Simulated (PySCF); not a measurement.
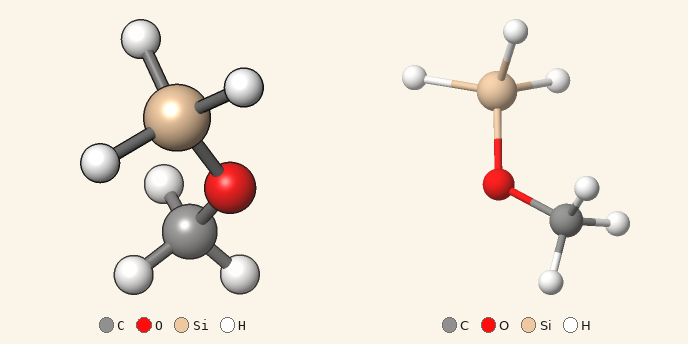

Both panels show the same species.

Computed geometry: PBE0-D3(BJ)/def2-SVP optimisation. No frequency run is at hand to confirm it as a minimum.

What does the picture show?

It has 9 atoms: 1 carbon, 6 hydrogen, 1 oxygen and 1 silicon (CH6OSi). SMILES: `CO[SiH3]`. It has no ring. Among its groups: Si–H bond, Si–O bond. The point group is Cs. Coordination: 1 C tetrahedral; 1 O bent; 1 Si tetrahedral.

The PBE0-D3(BJ)/def2-SVP geometry optimisation behind this (9 atoms in its input) needed 6.9 s of wall time on one thread (processor not recorded).
